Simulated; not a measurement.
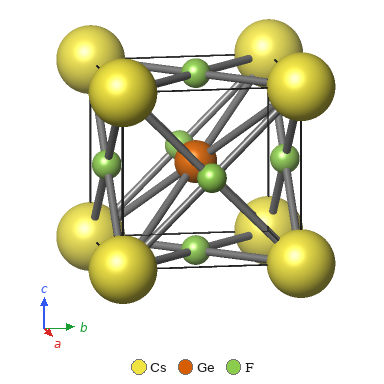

Crystal structure, ball-and-stick style, seen slightly off an axis. The edges of the unit cell are marked.

CsGeF₃, a = 4.497 Å, b = 4.497 Å, c = 4.474 Å, α = 90.00°, β = 90.00°, γ = 90.00°. Strictly the space group is P4/mmm (No. 123, within 0.01 Å). It is a distorted form of a primitive cubic structure, space group Pm-3m (No. 221) within 0.25 Å: cubic perovskite. The starting point was a structure type filled with these elements by a generator (whether the compound takes this form wasn't checked). The cell was then strained or its atoms displaced on purpose. It was run through an electronic-structure code as a DFT input.

This one geometry was computed with an electronic-structure code (DFT, plane waves, PAW) at three levels of theory: PBE, HSE06 and r2SCAN. It was relaxed with r2SCAN and then strained.

Q: Which level gives the highest pressure at this volume, and what does that say about its equilibrium volume?

A: Highest: PBE (2.7 GPa), which points to the largest equilibrium volume. Lowest, with the smallest volume: r2SCAN (0.3 GPa). Levels within 0.5 GPa of each other can't be told apart.

Q: How does the band gap change with the level of theory?

A: PBE: a gap of 1.82 eV, direct; r2SCAN: a gap of 2.07 eV, direct; HSE06: a gap of 2.75 eV, direct.

Q: Collect the results in a table.

A:
| level | cutoff (eV) | k-mesh of the run's cell | gap (eV) | pressure (GPa) |
| --- | --- | --- | --- | --- |
| PBE | 420 | 6×6×6 | 1.82 | 2.7 |
| HSE06 | 420 | 4×4×4 | 2.75 | 1.5 |
| r2SCAN | 500 | 6×6×6 | 2.07 | 0.3 |

Gaps are taken on the k-mesh, the band path or extra points of each run.

Wall time of the runs with 5 atoms in the input: PBE single point, 3.5 s; r2SCAN single point, 9.8 s; HSE06 single point, 65 s. They ran on 2 threads (processor not recorded). The times give a sense of scale, and aren't a controlled comparison. The program was a development build.
